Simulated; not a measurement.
Run report: HfN, single-point calculation

HfN (slab, 20 atoms in the cell), computed with DFT PBE, spin-orbit coupling, plane waves, PAW.

The run did not end well. It belongs to a series of runs on one base structure; here: bands of the relaxed slab with spin-orbit coupling. Figures and captions count atoms from 1; the log counts them from 0 in places.

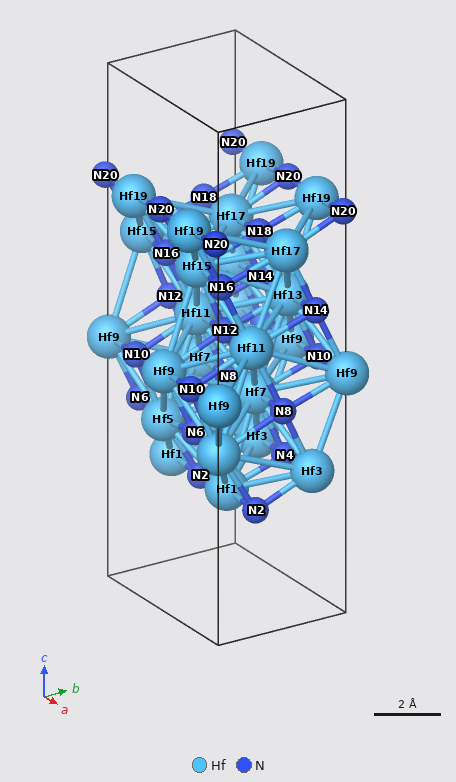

**Figure 1.** The structure as given in the input (ball-and-stick view of the 2 × 1 repeat of the cell, with the vacuum cut short, seen slightly off an axis; atoms are numbered from 1 in the order of the input). An atom can appear more than once, as a periodic image.

## Input file
```yaml
crystal:
  lattice:
    - [4.5477932414, 0.0, 0.0]
    - [-2.2738966207, 5.0845874177, 0.0]
    - [0.0, 0.0, 24.1522573518]
  atoms:
    - { symbol: Hf, position: [0.2048753946, 0.4105417092, 0.3166088907] }
    - { symbol: "N", position: [0.7087273866, 0.4177241755, 0.3110919798] }
    - { symbol: Hf, position: [0.891149675, 0.7828703298, 0.3549426669] }
    - { symbol: "N", position: [0.3907523301, 0.7818149676, 0.3527756357] }
    - { symbol: Hf, position: [0.5897097834, 0.1797366623, 0.3892512033] }
    - { symbol: "N", position: [0.1012797821, 0.2030334087, 0.3944466056] }
    - { symbol: Hf, position: [0.2977045419, 0.5956837978, 0.4385225886] }
    - { symbol: "N", position: [0.7975103879, 0.5953360854, 0.4365457717] }
    - { symbol: Hf, position: [0.0036223625, 0.0073483519, 0.4774874582] }
    - { symbol: "N", position: [0.5007638004, 0.0018803001, 0.476978439] }
    - { symbol: Hf, position: [0.696377607, 0.3926514352, 0.522512578] }
    - { symbol: "N", position: [0.199236363, 0.3981195746, 0.5230215673] }
    - { symbol: Hf, position: [0.4022956807, 0.8043160811, 0.5614774383] }
    - { symbol: "N", position: [0.9024897504, 0.8046638865, 0.5634542399] }
    - { symbol: Hf, position: [0.1102898842, 0.2202633892, 0.6107488015] }
    - { symbol: "N", position: [0.5987201455, 0.1969665115, 0.6055533925] }
    - { symbol: Hf, position: [0.8088501963, 0.6171297096, 0.6450572973] }
    - { symbol: "N", position: [0.3092482801, 0.6181851305, 0.6472244319] }
    - { symbol: Hf, position: [0.4951248228, -0.0105414833, 0.6833910359] }
    - { symbol: "N", position: [-0.0087281745, -0.0177240232, 0.6889079778] }
basis:
  ecutwfc: 420
kpoints:
  mp_grid: { grid: [8, 7, 1] }
  band_path:
    path: [[0.5, 0, 0], [0, 0, 0], [0, 0.5, 0], [0.5, 0.5, 0], [0, 0, 0]]
    npoints: 12
hamiltonian:
  xc: pbe
scf:
  occupations: { method: gaussian, width: 0.1 }
  n_extra_bands: 92
output:
  forces: true
  eigenvalues: true
  populations: true
  fatbands: true
magnetization:
  noncollinear: true
  spin_orbit: true
efield:
  axis: 3
  dipole_correction: true
  ramp_width: 0.04
```

Run on 8 threads of AMD EPYC (Zen 3), 24 GiB of memory available, shared host.

Run as:
```bash
dft run input.yaml --threads 8 --pin off --max-ram 15360MiB --backend cpu --events-out ev --progress --plain --runs-dir out
```

## Log
```
scf.n_extra_bands = 92 over 310 filled bands (N_el = 310.0): the run solves 402 bands
Engine: dft, x86_64-unknown-linux-gnu
Pseudopotentials: kind: paw_fr
Pseudopotential: Hf, paw_fr, valence charge 26, recommended cutoff 420 eV (normal), Hf.paw#standard-fr
Pseudopotential: N, paw_fr, valence charge 5, recommended cutoff 420 eV (normal), N.paw#standard-fr
Functional definition: PBE
  parameter kappa = 0.804
  parameter beta = 0.06672455060314922
  exchange = pbe_x(kappa = kappa, mu = beta*pi^2/3)
  correlation = pbe_c(beta = beta)
non-collinear run that drives no moment, with spin-orbit: no starting moment large enough to seed its density (crystal.atoms[].spin), no starting occupations that ask for one, no magnetisation constraint and no magnetic field, so the semilocal B_xc is pinned to zero
Crystal: 20 atoms, lattice volume = 558.488 Å³
Basis set: ecut = 420 eV, 10947 PW (Γ), exchange–correlation on 64×80×324 points (8 copies of the dense FFT grid, shifted against one another)
Bands: 402, of which v1, the nominal top of the filled ones, is band 310 counted from 1 (309 counted from 0)
Symmetry: 1 space group operations + 1 with time reversal
k-points: 29 of 56 (time reversal used)
Projection manifold: j_resolved (fully-relativistic pseudo-atomic orbitals)
Non-local potential: Hf, projectors of the file, l = 0: 3, l = 1: 4, l = 2: 4, l = 3: 6
Non-local potential: N, projectors of the file, l = 0: 2, l = 1: 4, l = 2: 2
PAW form: soft (Blöchl's): semilocal exchange-correlation on the pseudo side does not see the compensation charge
PAW one-centre angular grid: Hf, 590 points (default); XC on 64 Gauss nodes
PAW one-centre angular grid: N, 110 points (default); XC on 64 Gauss nodes
Initial density: superposition of atomic densities (neutral atoms: chi_scale 0, normalization atom)
Initial wavefunctions: pseudopotential atomic-orbital guess
Functional: x = pbe(κ = 0.804, μ = 0.2195149727645171), c = pbe(β = 0.06672455060314922)
SCF iter   1: F=—  HF=-161292.193841 eV  |F-HF|=—  |Δ(HF+E_count)|=         —  Δρ=1.06e-1  dr2=1.05e2  dr2_m=0.00e0 (ungated)  ethr=3.10e-3  |M|=0.00e0 ∫|m|=0.00e0 μB  |m|>n=0.0e0 m-floor=0.0e0 τ_xc=0.0e0  β_m=1.00  p=0.000 e·Å  D=4.10e-13 V/Å  ΔV_dip=-0.00 eV  dr2_dipole=2.62e-8  V_vac-E_F(+/−)=6.79/6.79 eV  ⟨swp⟩=7.6  Hψ=59362  notcnv=0  defer=699
efield: sawtooth ramp at fractional position 0.9800 (placed from the atoms, in the widest stretch of the axis that holds none; the zero of the levels goes with the place), width 0.0400; the density the first Hamiltonian is built on has a dipole p = 0.000 e·Å; the dipole correction subtracts the counter field D = 4.10e-13 V/Å, which shifts the + side's vacuum level by -0.00 eV against the − side's; the planar-averaged density in the ramp window peaks in size at 1.6e-8 e/Å³
preconditioner: auto → LDOS  [metal: Δε(μ)=0.009 eV  Ē_g=18.229 eV  σ=0.100 eV  W_gap=0.05  n_scr=142 (ndim 8)  ℏωp=26.8 eV  f_vac=0.517  D(μ)=8.29/eV (n_scr^D=50)  β→1.0]
spin=Noncollinear: LDOS preconditioning applied to the charge; magnetization (m_x, m_y, m_z) channels mix plain (no charge-response kernel on spin).
SCF iter   2: F=—  HF=-161295.096744 eV  |F-HF|=—  |Δ(HF+E_count)|=    2.90e0  Δρ=1.26e-1  dr2=3.33e2  dr2_m=0.00e0 (ungated)  ethr=3.10e-3  |M|=0.00e0 ∫|m|=0.00e0 μB  |m|>n=0.0e0 m-floor=0.0e0 τ_xc=0.0e0  β_m=0.53  p=0.002 e·Å  D=6.48e-4 V/Å  ΔV_dip=-0.02 eV  dr2_dipole=4.09e-3  V_vac-E_F(+/−)=-0.37/-0.35 eV  ⟨swp⟩=9.8  Hψ=42081  notcnv=0  defer=2417  recentre
SCF iter   3: F=—  HF=-161269.831045 eV  |F-HF|=—  |Δ(HF+E_count)|=    2.53e1  Δρ=2.77e-2  dr2=1.78e1  dr2_m=0.00e0 (ungated)  ethr=3.10e-3  |M|=0.00e0 ∫|m|=0.00e0 μB  |m|>n=0.0e0 m-floor=0.0e0 τ_xc=0.0e0  β_m=0.72  p=0.001 e·Å  D=2.41e-4 V/Å  ΔV_dip=-0.01 eV  dr2_dipole=7.45e-6  V_vac-E_F(+/−)=4.93/4.94 eV  ⟨swp⟩=6.9  Hψ=34987  notcnv=0  defer=2400
SCF iter   4: F=—  HF=-161267.696195 eV  |F-HF|=—  |Δ(HF+E_count)|=    2.13e0  Δρ=7.53e-3  dr2=3.39e0  dr2_m=0.00e0 (ungated)  ethr=3.10e-3  |M|=0.00e0 ∫|m|=0.00e0 μB  |m|>n=0.0e0 m-floor=0.0e0 τ_xc=0.0e0  β_m=0.68  p=-0.005 e·Å  D=-1.58e-3 V/Å  ΔV_dip=0.04 eV  dr2_dipole=9.49e-5  V_vac-E_F(+/−)=6.67/6.66 eV  ⟨swp⟩=5.0  Hψ=17325  notcnv=0  defer=2425
SCF iter   5: F=—  HF=-161267.279824 eV  |F-HF|=—  |Δ(HF+E_count)|=   4.16e-1  Δρ=3.37e-3  dr2=9.25e-1  dr2_m=0.00e0 (ungated)  ethr=1.09e-3  |M|=0.00e0 ∫|m|=0.00e0 μB  |m|>n=0.0e0 m-floor=0.0e0 τ_xc=0.0e0  β_m=0.84  p=-0.004 e·Å  D=-1.16e-3 V/Å  ΔV_dip=0.03 eV  dr2_dipole=2.79e-5  V_vac-E_F(+/−)=5.52/5.52 eV  ⟨swp⟩=4.8  Hψ=16560  notcnv=0  defer=2419
SCF iter   6: F=—  HF=-161267.085966 eV  |F-HF|=—  |Δ(HF+E_count)|=   1.94e-1  Δρ=2.08e-3  dr2=5.82e-2  dr2_m=0.00e0 (ungated)  ethr=2.98e-4  |M|=0.00e0 ∫|m|=0.00e0 μB  |m|>n=0.0e0 m-floor=0.0e0 τ_xc=0.0e0  β_m=0.80  p=-0.001 e·Å  D=-2.50e-4 V/Å  ΔV_dip=0.01 eV  dr2_dipole=1.67e-6  V_vac-E_F(+/−)=3.36/3.36 eV  ⟨swp⟩=4.2  Hψ=15967  notcnv=0  defer=2423
SCF iter   7: F=—  HF=-161267.090684 eV  |F-HF|=—  |Δ(HF+E_count)|=   4.72e-3  Δρ=1.16e-3  dr2=1.06e-1  dr2_m=0.00e0 (ungated)  ethr=1.88e-5  |M|=0.00e0 ∫|m|=0.00e0 μB  |m|>n=0.0e0 m-floor=0.0e0 τ_xc=0.0e0  β_m=0.80  p=0.001 e·Å  D=3.03e-4 V/Å  ΔV_dip=-0.01 eV  dr2_dipole=3.29e-5  V_vac-E_F(+/−)=2.32/2.33 eV  ⟨swp⟩=4.1  Hψ=19296  notcnv=0  defer=2414
SCF iter   8: F=—  HF=-161267.077356 eV  |F-HF|=—  |Δ(HF+E_count)|=   1.33e-2  Δρ=3.64e-4  dr2=5.79e-3  dr2_m=0.00e0 (ungated)  ethr=1.88e-5  |M|=0.00e0 ∫|m|=0.00e0 μB  |m|>n=0.0e0 m-floor=0.0e0 τ_xc=0.0e0  β_m=0.67  p=0.000 e·Å  D=1.37e-4 V/Å  ΔV_dip=-0.00 eV  dr2_dipole=9.90e-8  V_vac-E_F(+/−)=2.56/2.56 eV  ⟨swp⟩=3.6  Hψ=17500  notcnv=0  defer=2397
SCF iter   9: F=—  HF=-161267.075903 eV  |F-HF|=—  |Δ(HF+E_count)|=   1.45e-3  Δρ=1.42e-4  dr2=3.11e-4  dr2_m=0.00e0 (ungated)  ethr=1.87e-6  |M|=0.00e0 ∫|m|=0.00e0 μB  |m|>n=0.0e0 m-floor=0.0e0 τ_xc=0.0e0  β_m=0.79  p=0.000 e·Å  D=5.20e-5 V/Å  ΔV_dip=-0.00 eV  dr2_dipole=1.19e-8  V_vac-E_F(+/−)=2.74/2.74 eV  ⟨swp⟩=3.1  Hψ=16797  notcnv=0  defer=2393
SCF iter  10: F=—  HF=-161267.076119 eV  |F-HF|=—  |Δ(HF+E_count)|=   2.16e-4  Δρ=6.01e-5  dr2=8.31e-5  dr2_m=0.00e0 (ungated)  ethr=1.00e-7  |M|=0.00e0 ∫|m|=0.00e0 μB  |m|>n=0.0e0 m-floor=0.0e0 τ_xc=0.0e0  β_m=0.83  p=0.000 e·Å  D=2.21e-5 V/Å  ΔV_dip=-0.00 eV  dr2_dipole=7.82e-8  V_vac-E_F(+/−)=2.79/2.79 eV  ⟨swp⟩=3.7  Hψ=16814  notcnv=0  defer=2393
SCF iter  11: F=—  HF=-161267.076605 eV  |F-HF|=—  |Δ(HF+E_count)|=   4.86e-4  Δρ=2.44e-5  dr2=6.32e-6  dr2_m=0.00e0 (ungated)  ethr=2.68e-8  |M|=0.00e0 ∫|m|=0.00e0 μB  |m|>n=0.0e0 m-floor=0.0e0 τ_xc=0.0e0  β_m=0.76  p=0.000 e·Å  D=5.24e-6 V/Å  ΔV_dip=-0.00 eV  dr2_dipole=5.08e-11  V_vac-E_F(+/−)=2.80/2.80 eV  ⟨swp⟩=3.1  Hψ=16339  notcnv=0  defer=2393
SCF iter  12: F=—  HF=-161267.076605 eV  |F-HF|=—  |Δ(HF+E_count)|=   1.88e-7  Δρ=1.33e-5  dr2=1.74e-6  dr2_m=0.00e0 (ungated)  ethr=2.04e-9  |M|=0.00e0 ∫|m|=0.00e0 μB  |m|>n=0.0e0 m-floor=0.0e0 τ_xc=0.0e0  β_m=0.65  p=0.000 e·Å  D=3.96e-6 V/Å  ΔV_dip=-0.00 eV  dr2_dipole=6.96e-10  V_vac-E_F(+/−)=2.80/2.80 eV  ⟨swp⟩=3.5  Hψ=19605  notcnv=0  defer=2393
SCF iter  13: F=—  HF=-161267.076605 eV  |F-HF|=—  |Δ(HF+E_count)|=   4.70e-7  Δρ=4.97e-6  dr2=6.74e-7  dr2_m=0.00e0 (ungated)  ethr=5.61e-10  |M|=0.00e0 ∫|m|=0.00e0 μB  |m|>n=0.0e0 m-floor=0.0e0 τ_xc=0.0e0  β_m=0.71  p=0.000 e·Å  D=1.44e-6 V/Å  ΔV_dip=-0.00 eV  dr2_dipole=4.52e-11  V_vac-E_F(+/−)=2.81/2.81 eV  ⟨swp⟩=3.2  Hψ=21394  notcnv=0  defer=2393
SCF iter  14: F=-161267.076605 eV  HF=-161267.076605 eV  |F-HF|=2.44e-9  |Δ(HF+E_count)|=   2.50e-7  Δρ=2.07e-6  dr2=5.02e-8  dr2_m=0.00e0 (ungated)  ethr=3.23e-11  |M|=0.00e0 ∫|m|=0.00e0 μB  |m|>n=0.0e0 m-floor=0.0e0 τ_xc=0.0e0  p=0.000 e·Å  D=7.60e-7 V/Å  ΔV_dip=-0.00 eV  dr2_dipole=1.76e-12  V_vac-E_F(+/−)=2.80/2.80 eV  ⟨swp⟩=17.3  Hψ=91716  notcnv=0
SCF 1 converged in 14 iterations: F = -161267.076605 eV  dr2 = 5.02e-8
  greatest PAW one-centre occupation: 0.998 electrons in one spin orbital (limit 2), on the Hf atom at site 4 (counted from 0), in its partial waves of l = 0
```

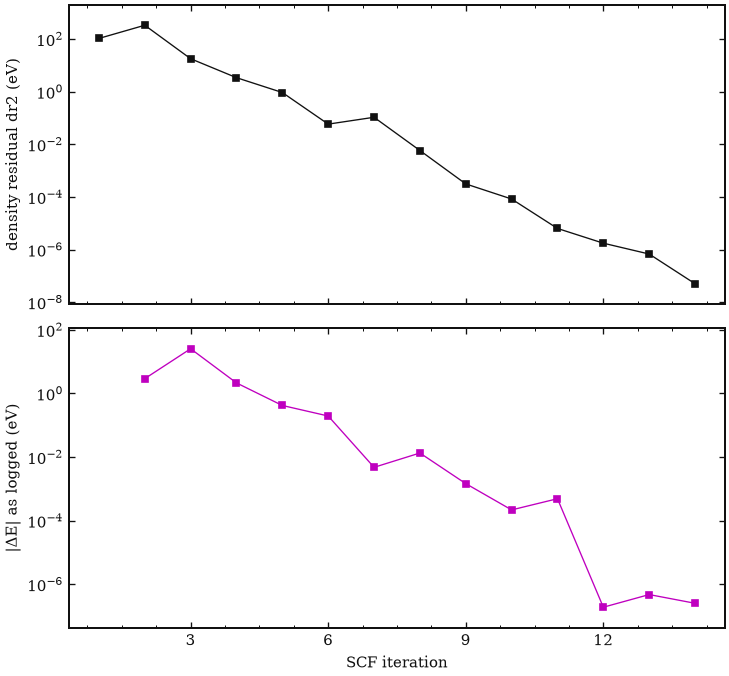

**Figure 2.** Convergence of the self-consistent field: density residual dr2 and size of the energy change against the SCF iteration. The run ended after 14 iterations.

```
NSCF: frozen V_eff on 49 k-points
efield: sawtooth ramp at fractional position 0.9800 (kept from the solve that this one continues, or follows in the run), width 0.0400; the density the first Hamiltonian is built on has a dipole p = 0.000 e·Å; the dipole correction subtracts the counter field D = 7.60e-7 V/Å, which shifts the + side's vacuum level by -0.00 eV against the − side's; the planar-averaged density in the ramp window peaks in size at 1.6e-6 e/Å³
```

## Outcome

```json
{"quantity": "outcome", "value": "stopped at the time limit"}
{"quantity": "wall time", "value": "36 min (CPU time 4.5 h)"}
{"quantity": "peak memory", "value": "13 GiB"}
```

## What went wrong

The run was cut off by its time limit, so the output is incomplete.
